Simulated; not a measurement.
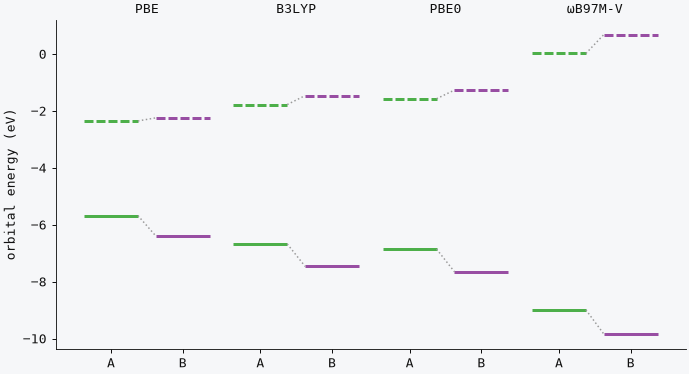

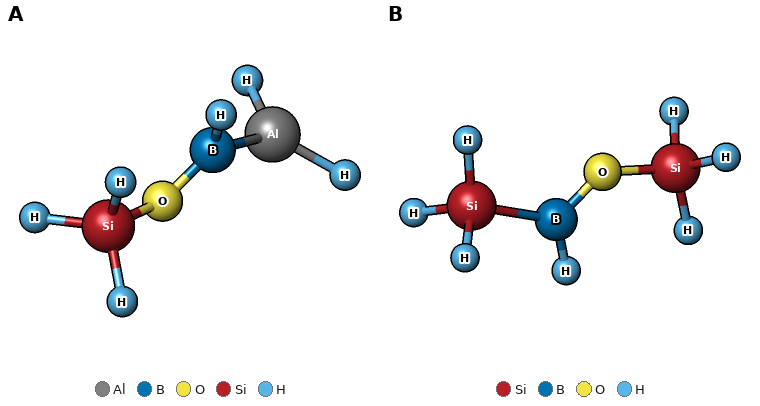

One change: A, AlBSiH₆O (SMILES [AlH2][BH]O[SiH3]), becomes B, BSi₂H₇O (SMILES [SiH3]BO[SiH3]). AlH₂ on B is replaced by SiH₃. HOMO (solid) and LUMO (dashed) computed in def2-TZVPP at PBE0-D4/def2-TZVP geometries, both minima by their frequencies, gas phase. Empty levels above zero depend strongly on the basis.

Question: What does the change do to HOMO and LUMO?

Answer: PBE: the HOMO falls by 0.72 eV, the LUMO rises by 0.11 eV, and the separation goes from 3.33 to 4.15 eV. B3LYP: the HOMO falls by 0.79 eV, the LUMO rises by 0.32 eV, and the separation goes from 4.90 to 6.00 eV. PBE0: the HOMO falls by 0.80 eV, the LUMO rises by 0.31 eV, and the separation goes from 5.28 to 6.39 eV. ωB97M-V: the HOMO falls by 0.85 eV, the LUMO rises by 0.66 eV, and the separation goes from 9.01 to 10.52 eV.

Question: Do the functionals agree on the effect?

Answer: They agree on the direction for both levels; the HOMO shift lies between −0.85 and −0.72 eV and the LUMO shift between 0.11 and 0.66 eV, while the separations themselves differ by up to 6.4 eV between functionals.

Caveats: one conformer of each flexible molecule.
